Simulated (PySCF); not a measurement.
## NMR shielding calculation, with input and output: C₃F₈

System: C₃F₈ (perfluoropropane), SMILES FC(F)(F)C(F)(F)C(F)(F)F.
Method: GIAO PBE0/pcSseg-1 NMR shielding, non-relativistic, gas phase (PySCF 2.14.0).

The geometry comes from this level: GFN2-xTB, MD frame at 425 fs, 600 K. It belongs to a series of runs on one base structure; here: MD frame at 425 fs, 600 K. Figures and captions count atoms from 1; the log counts them from 0 in places.

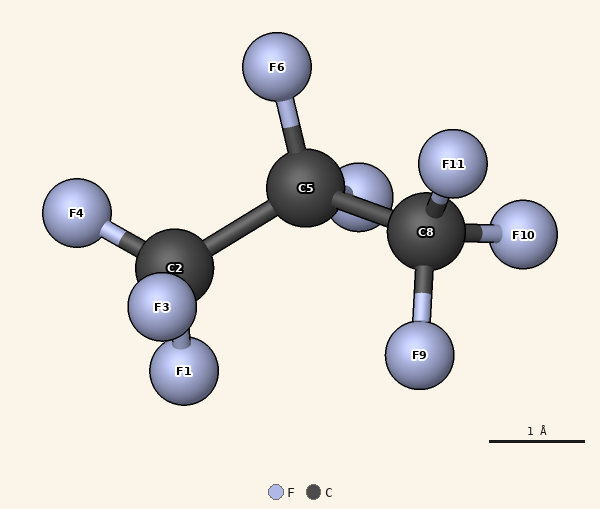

The input geometry (ball-and-stick view, seen at a tilt; atoms are numbered from 1 in the order of the input). Bond lengths as drawn: C–C 1.56 to 1.62 Å and C–F 1.24 to 1.37 Å.

**The input**
```
{"job": {"kind": "nmr", "xc": "PBE0", "basis": "pcSseg-1", "pop": false}, "charge": 0, "multiplicity": 1}
F      1.550100    -0.883500    -1.373900
C      1.433000    -0.730900    -0.042400
F      1.543900     0.549500     0.239000
F      2.384600    -1.376200     0.431400
C     -0.054200    -1.144100     0.440800
F      0.033900    -1.557300     1.707500
F     -0.511800    -2.141300    -0.329800
C     -1.287700    -0.216100     0.218400
F     -1.048700     0.797300    -0.673100
F     -2.235100    -0.886200    -0.369200
F     -1.739500     0.344500     1.297800
```

The first line tells a small driver script what to run in PySCF; the rest is the geometry in Å.

Command:
```bash
OMP_NUM_THREADS=1 python <driver script> task.json out
```

**Log**
```
coarse grid: 11952 points
cycle   1  E = -911.6440747647  dE =  2.329e+00  |g| = 1.420e+00  |ddm| = 3.003e+00
cycle   2  E = -911.1561336853  dE =  4.879e-01  |g| = 2.335e+00  |ddm| = 1.815e+00
cycle   3  E = -911.9728647437  dE = -8.167e-01  |g| = 8.794e-02  |ddm| = 1.161e+00
cycle   4  E = -911.9734751777  dE = -6.104e-04  |g| = 6.617e-02  |ddm| = 7.811e-02
cycle   5  E = -911.9741463650  dE = -6.712e-04  |g| = 1.216e-02  |ddm| = 3.739e-02
cycle   6  E = -911.9741650422  dE = -1.868e-05  |g| = 2.947e-03  |ddm| = 7.482e-03
cycle   7  E = -911.9741663813  dE = -1.339e-06  |g| = 8.760e-04  |ddm| = 2.252e-03
final grid: 126456 points
cycle   8  E = -912.0868984893  dE = -6.010e-05  |g| = 6.955e-03  |ddm| = 2.250e-02
cycle   9  E = -912.0868898048  dE =  8.685e-06  |g| = 1.053e-02  |ddm| = 9.185e-03
cycle  10  E = -912.0869065832  dE = -1.678e-05  |g| = 3.385e-04  |ddm| = 5.049e-03
cycle  11  E = -912.0869065990  dE = -1.581e-08  |g| = 1.811e-04  |ddm| = 3.393e-04
cycle  12  E = -912.0869066032  dE = -4.151e-09  |g| = 6.731e-05  |ddm| = 1.227e-04
cycle  13  E = -912.0869066038  dE = -6.207e-10  |g| = 1.059e-05  |ddm| = 4.044e-05
```

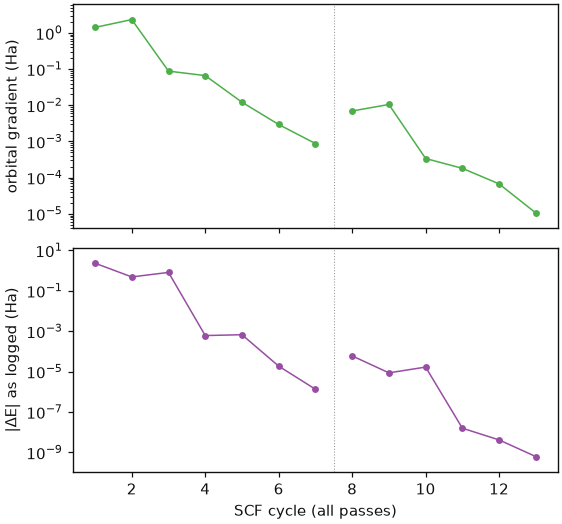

Convergence of the self-consistent field: orbital gradient and size of the energy change against the SCF cycle. The dotted line marks the change from a coarse to the final integration grid. The first 7 cycles use a coarse grid, the final grid takes over at cycle 8, and the field converges after 13 cycles in all.

```
converged SCF energy = -912.0869066038

GIAO shielding tensors (ppm)
atom      isotropic    diamagn.    paramagn.     s11        s22        s33       span
  0 F      250.654     472.046    -221.392    169.351    230.197    352.413    183.062
  1 C       64.970     239.362    -174.392     53.247     65.884     75.779     22.532
  2 F      268.284     474.930    -206.646    200.650    260.308    343.894    143.244
  3 F      284.758     464.810    -180.052    250.513    289.825    313.937     63.424
  4 C       70.727     245.145    -174.418     48.954     74.996     88.231     39.277
  5 F      315.981     468.675    -152.694    232.745    345.333    369.864    137.119
  6 F      284.235     469.776    -185.542    210.100    304.803    337.802    127.702
  7 C       59.848     238.695    -178.847     49.548     59.310     70.684     21.136
  8 F      242.759     475.906    -233.148    148.921    220.704    358.651    209.730
  9 F      246.238     468.774    -222.536    199.871    238.583    300.259    100.388
 10 F      274.681     469.536    -194.856    207.241    288.491    328.309    121.068
```

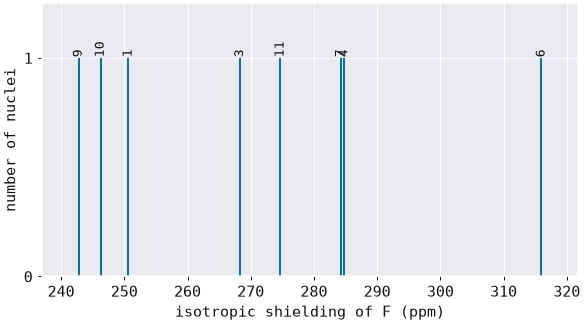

Isotropic shieldings of the fluorine nuclei in this fixed geometry, labelled by atom number; shielding grows to the right, so chemical shift grows to the left. The least shielded is F9 (242.8 ppm), the most shielded F6 (316.0 ppm).

**Key numbers**

- outcome: converged
- total energy: −912.086907 hartree
- HOMO: −10.96 eV
- LUMO: 0.69 eV
- dipole moment: 1.12 D
- isotropic shielding, F: 242.8 to 316.0 ppm
- isotropic shielding, C: 59.8 to 70.7 ppm
- hardware: 1 CPU thread, shared host
- wall time: 69 s
- peak memory: 0.89 GiB

Hardware: one thread of Intel Xeon at 2.5 GHz. The machine was shared with other jobs.
